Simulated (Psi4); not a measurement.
## Single-point calculation of CH$_{4}$BS

- system: CH$_{4}$BS, multiplicity 2
- method: ZAPT2/6-311+G**, ROHF (Psi4 1.11)

The run did not end well. The geometry comes from this level: PBE0-D4/def2-TZVP.

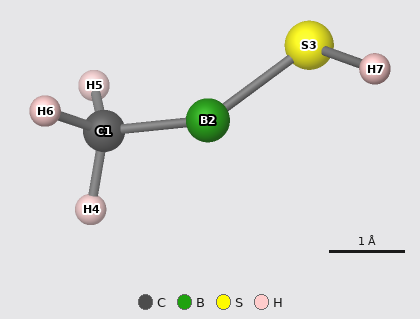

The input geometry (ball-and-stick view, seen at a tilt; atoms are numbered from 1 in the order of the input).

## Outcome

```json
{"quantity": "outcome", "value": "stopped at the time limit"}
{"quantity": "hardware", "value": "1 thread of Intel Xeon (Granite Rapids), 12 GiB of memory available, shared host"}
{"quantity": "wall time", "value": "90 s"}
{"quantity": "peak memory", "value": "0.34 GiB"}
```

Settings noted for this run: cachelevel set to 1; ints_tolerance set to 1e-10. The run was cut off by its time limit, so the output is incomplete.

## Input (input.in)
```
memory 1.6 GB

molecule system {
  0 2
  C     -1.65766776     0.85888052    -0.30292310
  B      0.39589762    -1.07997848     0.45523502
  S      3.69044615    -0.81333812     0.10091138
  H     -2.98538933    -0.01398397    -1.62913289
  H     -0.93144601     2.59761753    -1.16010287
  H     -2.78073199     1.37250808     1.35757925
  H      4.38473153    -3.05001797     1.09188375
  units au
}

set globals {
  basis 6-311+G**
  reference rohf
  freeze_core true
  cachelevel 1
  ints_tolerance 1e-10
}

e, wfn = energy('zapt2', return_wfn=True)
```

Command:
```bash
psi4 -i input.in -o input.out -n 1
```

## What the program printed
```
Psi4 1.11 release

   => Loading Basis Set <=

    Name: 6-311+G**
    Role: ORBITAL
    Keyword: BASIS

         ---------------------------------------------------------
                                   SCF
                             ROHF Reference
                        1 Threads,   1525 MiB Core
         ---------------------------------------------------------

  ==> Geometry <==

    Molecular point group: c1
    Full point group: C1

    Geometry (in Bohr), charge = 0, multiplicity = 2:

       Center              X                  Y                   Z               Mass
    ------------   -----------------  -----------------  -----------------  -----------------
         C           -3.354367918163     1.310887415490    -0.375122137860    12.000000000000
         B           -1.300802538163    -0.627971584510     0.383035982140    11.009305360000
         S            1.993745991837    -0.361331224510     0.028712342140    31.972071174400
         H           -4.682089488163     0.438022925490    -1.701331927860     1.007825032230
         H           -2.628146168163     3.049624425490    -1.232301907860     1.007825032230
         H           -4.477432148163     1.824514975490     1.285380212140     1.007825032230
         H            2.688031371837    -2.598011074510     1.019684712140     1.007825032230

  Running in c1 symmetry.

  Rotational constants: A =      1.94656  B =      0.16218  C =      0.15391 [cm^-1]
  Rotational constants: A =  58356.47322  B =   4862.02682  C =   4613.96691 [MHz]
  Nuclear repulsion =   80.534979953846118

  Charge       = 0
  Multiplicity = 2
  Electrons    = 31
  Nalpha       = 16
  Nbeta        = 15

  ==> Algorithm <==

  SCF Algorithm Type is PK.
  DIIS enabled.
  MOM disabled.
  Fractional occupation disabled.
  Guess Type is SAD.
  Energy threshold   = 1.00e-08
  Density threshold  = 1.00e-08
  Integral threshold = 1.00e-10

  ==> Primary Basis <==

  Basis Set: 6-311+G**
    Blend: 6-311+G**
    Number of shells: 50
    Number of basis functions: 98
    Number of Cartesian functions: 101
    Spherical Harmonics?: true
    Max angular momentum: 2

  ==> Integral Setup <==

  Using in-core PK algorithm.
   Calculation information:
      Number of atoms:                   7
      Number of AO shells:              50
      Number of primitives:             87
      Number of atomic orbitals:       101
      Number of basis functions:        98

      Integral cutoff                 1.00e-10
      Number of threads:                 1

  Performing in-core PK
  Using 23537052 doubles for integral storage.
  We computed 710373 shell quartets total.
  Whereas there are 813450 unique shell quartets.

  ==> DiskJK: Disk-Based J/K Matrices <==

    J tasked:                  Yes
    K tasked:                  Yes
    wK tasked:                  No
    Memory [MiB]:             1144
    Schwarz Cutoff:          1E-10

  Minimum eigenvalue in the overlap matrix is 6.7540571611E-04.
  Reciprocal condition number of the overlap matrix is 8.3388127689E-05.
    Using symmetric orthogonalization.

  ==> Pre-Iterations <==

  SCF Guess: Superposition of Atomic Densities via on-the-fly atomic UHF (no occupation information).

   -------------------------
    Irrep   Nso     Nmo
   -------------------------
     A         98      98
   -------------------------
    Total      98      98
   -------------------------

  ==> Iterations <==

                        Total Energy        Delta E     RMS |[F,P]|

   @ROHF iter SAD:  -461.72662985093859   -4.61727e+02   0.00000e+00
   @ROHF iter   1:  -462.28605033325812   -5.59420e-01   3.39979e-03 DIIS
   @ROHF iter   2:  -462.38539661679135   -9.93463e-02   1.44882e-03 DIIS
   @ROHF iter   3:  -462.40665574345610   -2.12591e-02   2.92291e-04 DIIS
   @ROHF iter   4:  -462.40855283972803   -1.89710e-03   1.04630e-04 DIIS
   @ROHF iter   5:  -462.40874630226403   -1.93463e-04   2.65269e-05 DIIS
   @ROHF iter   6:  -462.40876267454325   -1.63723e-05   1.09181e-05 DIIS
   @ROHF iter   7:  -462.40876605573033   -3.38119e-06   3.62651e-06 DIIS
   @ROHF iter   8:  -462.40876652723057   -4.71500e-07   1.32547e-06 DIIS
   @ROHF iter   9:  -462.40876659431444   -6.70839e-08   4.13193e-07 DIIS
   @ROHF iter  10:  -462.40876660026254   -5.94810e-09   9.49056e-08 DIIS
   @ROHF iter  11:  -462.40876660051231   -2.49770e-10   2.88441e-08 DIIS
   @ROHF iter  12:  -462.40876660053345   -2.11458e-11   1.24487e-08 DIIS
   @ROHF iter  13:  -462.40876660053698   -3.52429e-12   3.89460e-09 DIIS
  Energy and wave function converged.

  ==> Post-Iterations <==

    Orbital Energies [Eh]
    ---------------------

    Doubly Occupied:

       1A    -91.962792     2A    -11.211425     3A     -8.967583
       4A     -7.634412     5A     -6.649797     6A     -6.648834
       7A     -6.647807     8A     -1.000197     9A     -0.952016
      10A     -0.633964    11A     -0.567871    12A     -0.559207
      13A     -0.515461    14A     -0.483393    15A     -0.401154

    Singly Occupied:

      16A     -0.098897

    Virtual:

      17A      0.050285    18A      0.063369    19A      0.076393
      20A      0.084029    21A      0.110138    22A      0.111911
      23A      0.116861    24A      0.129443    25A      0.133034
      26A      0.146827    27A      0.157783    28A      0.169883
      29A      0.212983    30A      0.224323    31A      0.259959
      32A      0.284124    33A      0.320884    34A      0.364739
      35A      0.392128    36A      0.440409    37A      0.455214
      38A      0.470167    39A      0.506899    40A      0.540028
      41A      0.545380    42A      0.566813    43A      0.588225
      44A      0.645618    45A      0.693265    46A      0.784626
      47A      0.808295    48A      0.816339    49A      0.873647
      50A      0.904223    51A      0.919969    52A      0.921098
      53A      0.944217    54A      1.068840    55A      1.104405
      56A      1.145855    57A      1.204987    58A      1.235472
      59A      1.339892    60A      1.498351    61A      1.601632
      62A      1.605912    63A      1.708309    64A      1.718086
      65A      1.726829    66A      1.800530    67A      1.832702
      68A      1.842408    69A      1.995228    70A      2.000616
      71A      2.029929    72A      2.043757    73A      2.139207
      74A      2.157094    75A      2.214390    76A      2.272923
      77A      2.379433    78A      2.449434    79A      2.537208
      80A      2.563106    81A      2.714237    82A      2.777633
      83A      2.834637    84A      2.845667    85A      2.902390
      86A      2.918653    87A      2.978099    88A      3.196323
      89A      3.977409    90A      4.172342    91A      4.209710
      92A      8.582101    93A     15.263730    94A     18.395764
      95A     18.446168    96A     18.487467    97A     25.128083
      98A    192.448327

    Final Occupation by Irrep:
              A
    DOCC [    15 ]
    SOCC [     1 ]
    NA   [    16 ]
    NB   [    15 ]

  @ROHF Final Energy:  -462.40876660053698

   => Energetics <=

    Nuclear Repulsion Energy =             80.5349799538461184
    One-Electron Energy =                -795.8767099808428611
    Two-Electron Energy =                 252.9329634264597075
    Total Energy =                       -462.4087666005370352

Computation Completed

Properties will be evaluated at   0.000000,   0.000000,   0.000000 [a0]

Properties computed using the SCF density matrix

 Multipole Moments:

 ------------------------------------------------------------------------------------
     Multipole            Electronic (a.u.)      Nuclear  (a.u.)        Total (a.u.)
 ------------------------------------------------------------------------------------

 L = 1.  Multiply by 2.5417464519 to convert [e a0] to [Debye]
 Dipole X            :          3.6424235           -3.8299208           -0.1874973
 Dipole Y            :         -1.7458140            1.6583182           -0.0874958
 Dipole Z            :          0.5583344           -0.5047244            0.0536100
 Magnitude           :                                                    0.2137400

 ------------------------------------------------------------------------------------

	total time  =          2 seconds =       0.03 minutes
 MINTS: Wrapper to libmints.

   Calculation information:
      Number of threads:                 1
      Number of atoms:                   7
      Number of AO shells:              50
      Number of SO shells:              50
      Number of primitives:             87
      Number of atomic orbitals:       101
      Number of basis functions:        98

      Number of irreps:                  1
      Integral cutoff                 1.00e-10
      Number of functions per irrep: [  98 ]

 OEINTS: Overlap, kinetic, potential, dipole, and quadrupole integrals
         stored in file 35.

      Computing two-electron integrals...done
      Computed 10060009 non-zero two-electron integrals.
        Stored in file 33.

         ---------------------------------------------------------
                          Configuration Interaction
                            (a 'D E T C I' module)

         ---------------------------------------------------------

Warning: iopen=0,opentype!=closed. Making iopen=1

   ==> Parameters <==

    EX LEVEL       =       17      H0 BLOCKSIZE  =        1
    VAL EX LEVEL   =        0      H0 GUESS SIZE =        1
    H0COUPLINGSIZE =        0      H0 COUPLING   =       NO
    MAXITER        =       24      NUM PRINT     =       20
    NUM ROOTS      =        1      ICORE         =        1
    PRINT LVL      =        1      FCI           =      YES
    R CONV         = 1.00e-04      MIXED         =      YES
    E CONV         = 1.00e-06      MIXED4        =      YES
    R4S            =       NO      REPL OTF      =       NO
    DIAG METHOD    =      SEM      FOLLOW ROOT   =        0
    PRECONDITIONER = DAVIDSON      UPDATE        = DAVIDSON
    S              =   0.5000      Ms0           =       NO
    GUESS VECTOR   =     UNIT      OPENTYPE      = HIGHSPIN
    COLLAPSE SIZE  =        1      HD AVG        = ORB_ENER
MPN options:
    MPN            =      YES      MPN SCHMIDT   =       NO
    ZAPTN          =      YES      MPN WIGNER    =      YES
    PERT Z         =   1.0000
    MAX NUM VECS   =        2      REF SYM       =     AUTO
    IOPEN        =      YES

    EX ALLOW       =  1  1  1  1  1  1  1  1  1  1  1  1  1  1  1  1  1
    STATE AVERAGE  =  0(1.00)

   ==> CI Orbital and Space information <==

   ------------------------------------
               Space    Total     A
   ------------------------------------
                 Nso       98    98
                 Nmo       98    98
               Ndocc       15    15
               Nsocc        1     1
   ------------------------------------
              CI Spaces
   ------------------------------------
        Dropped DOCC        7     7
              Active       91    91
        Dropped UOCC        0     0
   ------------------------------------

   ==> Setting up CI strings <==
```
